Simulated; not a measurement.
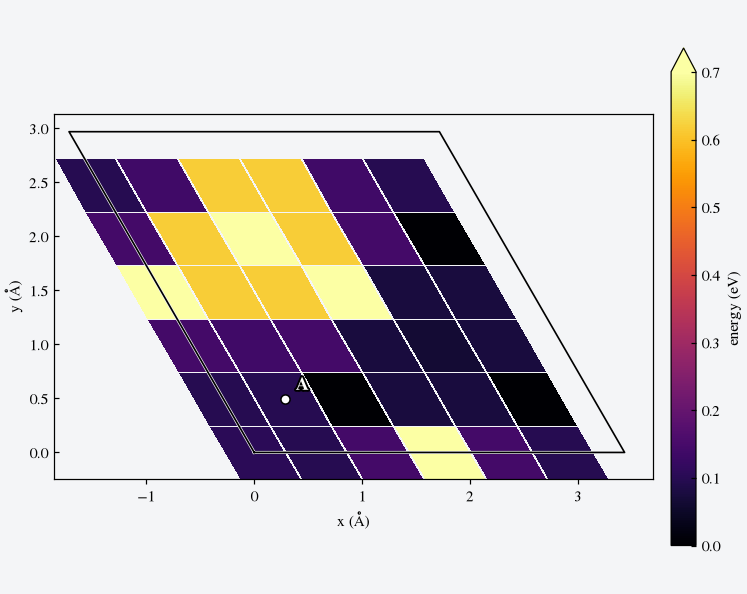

N on a two-dimensional sheet of InO of the M2X2 type (4 atoms of substrate and one adsorbate in a 1 × 1 cell). 
- N is moved over the surface cell; relaxed at each place: the height of the adsorbate's atoms; substrate rigid; the origin of the map has the adsorbate above O3.
- Places are given modulo a cell vector. The map is drawn in real space over the plane of the surface.
- The grid has 6 × 6 points; 10 points were computed and 26 follow by symmetry.
- Energies are in eV, from the lowest grid point.
- Energies and slopes of some neighbouring points disagree (a jump in structure or state, or too coarse a mesh). The relaxed height changes by up to 1.4 Å between neighbouring points. The magnetic moment jumps between some neighbouring points. With one adsorbate in each 1 × 1 cell, its nearest image is 3.4 Å away, so neighbouring adsorbates interact.
- Computed with DFT PBE+D3(BJ), scalar-relativistic, plane waves, PAW. Settings: cutoff 420 eV, k-mesh 9×9×1, gaussian smearing 0.05 eV, spin-polarised.

In the figure: one coloured cell a grid point, the outline of one cell of the plane, one colour for all values above the top of the scale, the point A.

Which way does the force act at A, and how strong is it?

A, at (1/6, 1/6) of the cell vectors, is not a stationary point. The computed force is 0.13 eV/Å in the plane, pointing up and right in the picture (components 0.11 and 0.08 eV/Å).

PAW datasets: the set soft_1.

The run behind this (5 atoms in its input) took 9.3 min of wall time on one thread of AMD EPYC 9R45 (Zen 5). Command: `dft run input.yaml --threads 1 --pin off --max-ram 3072MiB --backend cpu --events-out ev --progress --plain --runs-dir out`. The host was shared, so the time is rough. The program was a development build.
